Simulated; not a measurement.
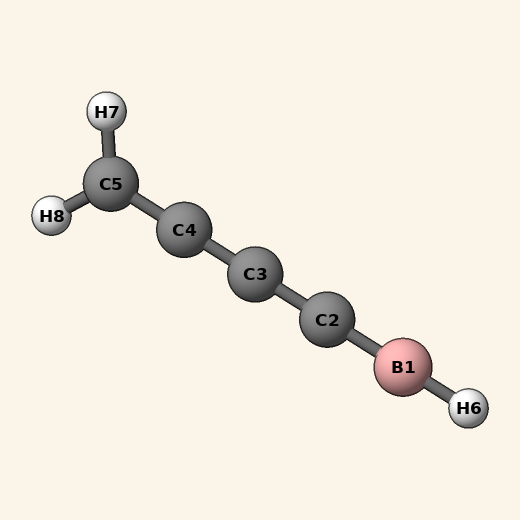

The questions are on Mulliken charges. The geometry was computed by an optimisation with PBE0-D4/def2-TZVP. No frequency run is at hand to confirm it as a minimum. Method: RKS PBE0-D4/def2-TZVP.

Give the Mulliken charges atom by atom.

| atom | value (e) |
| --- | --- |
| B1 | −0.18 |
| C2 | −0.10 |
| C3 | 0.12 |
| C4 | 0.00 |
| C5 | −0.26 |
| H6 | 0.09 |
| H7 | 0.16 |
| H8 | 0.16 |

Mulliken values depend strongly on the basis set and can even reverse the polarity of a bond.

Cost: the PBE0-D4/def2-TZVP run behind this (8 atoms in its input) needed 25 s of wall time on 2 threads of Arm Neoverse V1. The host was shared with other jobs. The program was a development build.
